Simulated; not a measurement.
# FH5W: reaction (reductive elimination), part 3 of 4

How high is the barrier for the reaction (reductive elimination)? Relax the two ends, then run a nudged elastic band between them. Meant to form: F2–H3; to break: W1–F2, W1–H3. The start is a guess near the saddle point, from which both ends are pulled out.

RKS PBE0/def2-SVP.

### 5 End point B

It starts where the restrained run ended.

Input file input.yaml:

```yaml
crystal:
  periodic: [false, false, false]
  atoms:
    - { symbol: W, position_ang: [-0.338456, 0.071436, -0.547294] }
    - { symbol: F, position_ang: [0.884811, -0.102725, 2.230443] }
    - { symbol: H, position_ang: [1.591259, -0.12858, 1.634223] }
    - { symbol: H, position_ang: [0.43973, 1.55591, -0.273345] }
    - { symbol: H, position_ang: [-1.727802, -0.037377, 0.41624] }
    - { symbol: H, position_ang: [0.785005, -1.194275, -0.326509] }
    - { symbol: H, position_ang: [-0.694947, -0.16439, -2.194257] }
basis:
  gaussian: { orbitals: def2-SVP }
hamiltonian:
  xc: pbe0
relax:
  f_tol: 0.03
  max_steps: 50
```

Command:

```
dft run input.yaml --threads 1 --pin off --max-ram 2048MiB --backend cpu --events-out ev --progress --plain --runs-dir out
```

The log of the run:

```text
Warning: RAYON_NUM_THREADS=1 ignored (pool sized by the plan → 1); use --threads N
The last accepted step is kept in <dir> (removed where the run ends without a failure and the disk answers)
Engine: dft, aarch64-unknown-linux-gnu
Functional definition: PBE0
  parameter a = 0.25
  parameter kappa = 0.804
  parameter beta = 0.06672455060314922
  exchange = (1 - a)*pbe_x(kappa = kappa, mu = beta*pi^2/3) + a*exact_x
  correlation = pbe_c(beta = beta)
768 factors; integrals over basis functions are off by at most 3.3e-4 eV
mean field evaluation 1: about -4612.3421 eV, gradient 2.8e1 eV
mean field evaluation 2: about -4611.9459 eV, gradient 3.5e1 eV
mean field evaluation 4: about -4613.7694 eV, gradient 9.5e-1 eV
mean field evaluation 8: about -4613.7730 eV, gradient 1.5e-1 eV
mean field evaluation 16: about -4613.7840 eV, gradient 9.9e-2 eV
mean field evaluation 32: about -4613.7962 eV, gradient 3.4e0 eV
mean field -4613.86617246 eV, -169.5564544470 hartree, gradient 1.4e-5 eV, S^2 0.000000; 2 other end points of the search recorded, 0 dependent functions left out
the calculation of the forces begins
reference -4613.86621223 eV, -169.5564559088 hartree; 14, 14 occupied and 57, 57 virtual orbitals, 768 factors
relax step   1: F+E_penalty+E_count = -4613.86617246 eV  Δ(F+E_penalty+E_count) = +0.000e0 eV  max|allowed force component| = 3.150e-1 eV/Å  Δτ_max = 0.0000 Å  (110 SCF iters, accepted)
these checks for a lower state are left out or cut short: starts, cluster_reference, orbital_swaps, neighbouring_geometries, increment
768 factors; integrals over basis functions are off by at most 3.4e-4 eV
mean field -4613.94409766 eV, -169.5593181454 hartree, gradient 1.7e-5 eV, S^2 0.000000; 0 other end points of the search recorded, 0 dependent functions left out
the calculation of the forces begins
reference -4613.94413783 eV, -169.5593196215 hartree; 14, 14 occupied and 57, 57 virtual orbitals, 768 factors
relax step   2: F+E_penalty+E_count = -4613.94409766 eV  Δ(F+E_penalty+E_count) = -7.793e-2 eV  max|allowed force component| = 8.927e-1 eV/Å  Δτ_max = 0.1953 Å  (40 SCF iters, accepted)
these checks for a lower state are left out or cut short: starts, cluster_reference, orbital_swaps, neighbouring_geometries, increment
768 factors; integrals over basis functions are off by at most 3.3e-4 eV
mean field -4614.02085166 eV, -169.5621388027 hartree, gradient 1.4e-5 eV, S^2 0.000000; 0 other end points of the search recorded, 0 dependent functions left out
the calculation of the forces begins
reference -4614.02089243 eV, -169.5621403010 hartree; 14, 14 occupied and 57, 57 virtual orbitals, 768 factors
relax step   3: F+E_penalty+E_count = -4614.02085166 eV  Δ(F+E_penalty+E_count) = -7.675e-2 eV  max|allowed force component| = 1.079e0 eV/Å  Δτ_max = 0.1952 Å  (39 SCF iters, accepted)
these checks for a lower state are left out or cut short: starts, cluster_reference, orbital_swaps, neighbouring_geometries, increment
768 factors; integrals over basis functions are off by at most 3.1e-4 eV
mean field -4614.05441764 eV, -169.5633723297 hartree, gradient 1.3e-5 eV, S^2 0.000000; 0 other end points of the search recorded, 0 dependent functions left out
the calculation of the forces begins
reference -4614.05446036 eV, -169.5633738998 hartree; 14, 14 occupied and 57, 57 virtual orbitals, 768 factors
relax step   4: F+E_penalty+E_count = -4614.05441764 eV  Δ(F+E_penalty+E_count) = -3.357e-2 eV  max|allowed force component| = 1.546e0 eV/Å  Δτ_max = 0.1911 Å  (44 SCF iters, accepted)
these checks for a lower state are left out or cut short: starts, cluster_reference, orbital_swaps, neighbouring_geometries, increment
768 factors; integrals over basis functions are off by at most 3.5e-4 eV
mean field evaluation 64: about -4614.0029 eV, gradient 6.6e-5 eV
mean field -4614.00293817 eV, -169.5614804943 hartree, gradient 7.1e-5 eV, S^2 0.000000; 0 other end points of the search recorded, 0 dependent functions left out
the calculation of the forces begins
reference -4614.00297949 eV, -169.5614820128 hartree; 14, 14 occupied and 57, 57 virtual orbitals, 768 factors
relax step   5: F+E_penalty+E_count = -4614.00293817 eV  Δ(F+E_penalty+E_count) = +5.148e-2 eV  max|allowed force component| = 2.487e0 eV/Å  Δτ_max = 0.1950 Å  (40 SCF iters, rejected (line search))
these checks for a lower state are left out or cut short: starts, cluster_reference, orbital_swaps, neighbouring_geometries, increment
768 factors; integrals over basis functions are off by at most 2.8e-4 eV
mean field -4614.10464125 eV, -169.5652180133 hartree, gradient 1.1e-5 eV, S^2 0.000000; 0 other end points of the search recorded, 0 dependent functions left out
the calculation of the forces begins
reference -4614.10468307 eV, -169.5652195503 hartree; 14, 14 occupied and 57, 57 virtual orbitals, 768 factors
relax step   6: F+E_penalty+E_count = -4614.10464125 eV  Δ(F+E_penalty+E_count) = -5.022e-2 eV  max|allowed force component| = 1.128e0 eV/Å  Δτ_max = 0.0931 Å  (40 SCF iters, accepted)
these checks for a lower state are left out or cut short: starts, cluster_reference, orbital_swaps, neighbouring_geometries, increment
768 factors; integrals over basis functions are off by at most 2.7e-4 eV
mean field -4614.12122453 eV, -169.5658274378 hartree, gradient 1.6e-5 eV, S^2 0.000000; 0 other end points of the search recorded, 0 dependent functions left out
the calculation of the forces begins
reference -4614.12126596 eV, -169.5658289604 hartree; 14, 14 occupied and 57, 57 virtual orbitals, 768 factors
relax step   7: F+E_penalty+E_count = -4614.12122453 eV  Δ(F+E_penalty+E_count) = -1.658e-2 eV  max|allowed force component| = 2.893e-1 eV/Å  Δτ_max = 0.0386 Å  (38 SCF iters, accepted)
these checks for a lower state are left out or cut short: starts, cluster_reference, orbital_swaps, neighbouring_geometries, increment
768 factors; integrals over basis functions are off by at most 2.7e-4 eV
mean field -4614.12640630 eV, -169.5660178642 hartree, gradient 1.8e-5 eV, S^2 0.000000; 0 other end points of the search recorded, 0 dependent functions left out
the calculation of the forces begins
reference -4614.12644771 eV, -169.5660193862 hartree; 14, 14 occupied and 57, 57 virtual orbitals, 768 factors
relax step   8: F+E_penalty+E_count = -4614.12640630 eV  Δ(F+E_penalty+E_count) = -5.182e-3 eV  max|allowed force component| = 5.788e-2 eV/Å  Δτ_max = 0.0337 Å  (39 SCF iters, accepted)
these checks for a lower state are left out or cut short: starts, cluster_reference, orbital_swaps, neighbouring_geometries, increment
768 factors; integrals over basis functions are off by at most 2.8e-4 eV
mean field -4614.12841740 eV, -169.5660917709 hartree, gradient 2.4e-5 eV, S^2 0.000000; 0 other end points of the search recorded, 0 dependent functions left out
the calculation of the forces begins
reference -4614.12845886 eV, -169.5660932945 hartree; 14, 14 occupied and 57, 57 virtual orbitals, 768 factors
relax step   9: F+E_penalty+E_count = -4614.12841740 eV  Δ(F+E_penalty+E_count) = -2.011e-3 eV  max|allowed force component| = 2.368e-2 eV/Å  Δτ_max = 0.0384 Å  (37 SCF iters, accepted)
these checks for a lower state are left out or cut short: starts, cluster_reference, orbital_swaps, neighbouring_geometries, increment
768 factors; integrals over basis functions are off by at most 2.9e-4 eV
mean field evaluation 96: about -4614.1285 eV, gradient 3.6e-2 eV
mean field -4614.12853709 eV, -169.5660961695 hartree, gradient 1.7e-5 eV, S^2 0.000000; 0 other end points of the search recorded, 0 dependent functions left out
the calculation of the forces begins
reference -4614.12857859 eV, -169.5660976946 hartree; 14, 14 occupied and 57, 57 virtual orbitals, 768 factors
relax step  10: F+E_penalty+E_count = -4614.12853709 eV  Δ(F+E_penalty+E_count) = -1.197e-4 eV  max|allowed force component| = 4.666e-2 eV/Å  Δτ_max = 0.0401 Å  (40 SCF iters, accepted)
these checks for a lower state are left out or cut short: starts, cluster_reference, orbital_swaps, neighbouring_geometries, increment
768 factors; integrals over basis functions are off by at most 2.9e-4 eV
mean field -4614.12814714 eV, -169.5660818391 hartree, gradient 3.4e-5 eV, S^2 0.000000; 0 other end points of the search recorded, 0 dependent functions left out
the calculation of the forces begins
reference -4614.12818854 eV, -169.5660833605 hartree; 14, 14 occupied and 57, 57 virtual orbitals, 768 factors
relax step  11: F+E_penalty+E_count = -4614.12814714 eV  Δ(F+E_penalty+E_count) = +3.899e-4 eV  max|allowed force component| = 5.018e-2 eV/Å  Δτ_max = 0.0190 Å  (33 SCF iters, rejected (line search))
these checks for a lower state are left out or cut short: starts, cluster_reference, orbital_swaps, neighbouring_geometries, increment
768 factors; integrals over basis functions are off by at most 2.9e-4 eV
mean field -4614.12887729 eV, -169.5661086716 hartree, gradient 2.2e-5 eV, S^2 0.000000; 0 other end points of the search recorded, 0 dependent functions left out
the calculation of the forces begins
reference -4614.12891882 eV, -169.5661101978 hartree; 14, 14 occupied and 57, 57 virtual orbitals, 768 factors
relax step  12: F+E_penalty+E_count = -4614.12887729 eV  Δ(F+E_penalty+E_count) = -3.402e-4 eV  max|allowed force component| = 2.076e-2 eV/Å  Δτ_max = 0.0093 Å  (36 SCF iters, accepted)
768 factors; integrals over basis functions are off by at most 2.9e-4 eV
mean field evaluation 128: about -4614.1289 eV, gradient 1.5e-3 eV
mean field -4614.12887729 eV, -169.5661086716 hartree, gradient 2.2e-5 eV, S^2 0.000000; 3 other end points of the search recorded, 0 dependent functions left out
the calculation of the forces begins
reference -4614.12891882 eV, -169.5661101978 hartree; 14, 14 occupied and 57, 57 virtual orbitals, 768 factors
Total energy: -4614.12891882 eV, -169.5661101978 hartree
Atom 0 at    -0.296833     0.145614    -0.346037 Å, force    -0.000384     0.000613     0.001802 eV/Å
Atom 1 at     0.675622    -0.277723     1.733726 Å, force     0.017030     0.020760    -0.001181 eV/Å
Atom 2 at     1.493609     0.147977     1.608993 Å, force    -0.019205    -0.018227     0.007514 eV/Å
Atom 3 at     0.597792     1.596692    -0.159242 Å, force    -0.001347     0.000028    -0.003321 eV/Å
Atom 4 at    -1.710055    -0.026505     0.592456 Å, force     0.002405    -0.001540    -0.000263 eV/Å
Atom 5 at     0.663746    -1.240586    -0.520581 Å, force     0.006562    -0.005487    -0.003151 eV/Å
Atom 6 at    -0.484282    -0.345471    -1.969814 Å, force    -0.005059     0.003852    -0.001400 eV/Å
Dipole moment:     0.356980     0.204446     0.353560 e Å
```

Run time: 38 s. Hardware: 1 thread of Arm Neoverse V1, shared host; peak memory 0.12 GiB.

Relaxation path:

| step | energy from step 1 (eV) | largest force component (eV/Å) |
| --- | --- | --- |
| 1 | 0.0000 | 0.3150 |
| 2 | -0.0779 | 0.8927 |
| 3 | -0.1547 | 1.0788 |
| 4 | -0.1882 | 1.5464 |
| 5x | -0.1368 | 2.4873 |
| 6 | -0.2385 | 1.1285 |
| 7 | -0.2551 | 0.2893 |
| 8 | -0.2602 | 0.0579 |
| 9 | -0.2622 | 0.0237 |
| 10 | -0.2624 | 0.0467 |
| 11x | -0.2620 | 0.0502 |
| 12 | -0.2627 | 0.0208 |

Step 1 is the start. 2 steps were tried and not accepted (5, 11; marked x where the table lists them).

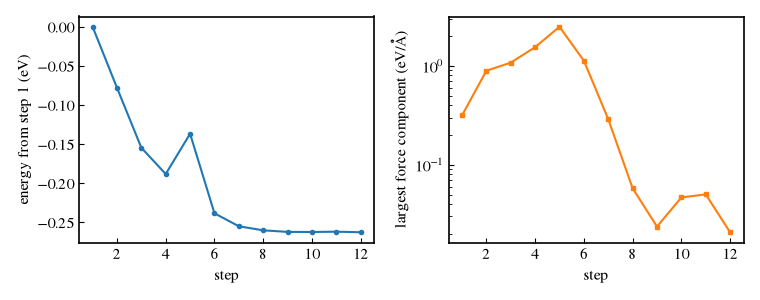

Energy and largest force along the relaxation.

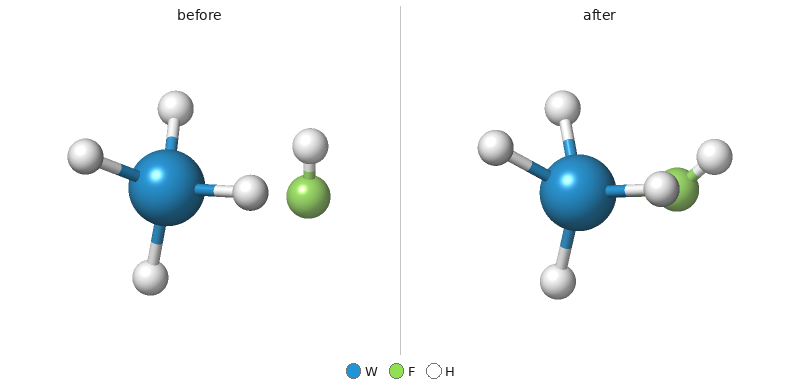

Before and after, at one scale.

After: Bond lengths: W1–F2 2.335 Å, F2–H3 0.931 Å, W1–H4 1.715 Å, W1–H5 1.705 Å, W1–H6 1.696 Å, W1–H7 1.707 Å. Angles: W1–F2–H3 99.4°, F2–W1–H4 80.7°, F2–W1–H5 80.6°, F2–W1–H6 73.0°, F2–W1–H7 147.3°, H4–W1–H5 117.2°, H4–W1–H6 114.0°, H4–W1–H7 113.9°, H5–W1–H6 116.3°, H5–W1–H7 113.8°, H6–W1–H7 74.3°.

Pairs that crossed the distance rule for bonds on the way: came closer W1–F2.

(Continued in part 4 of 4.)
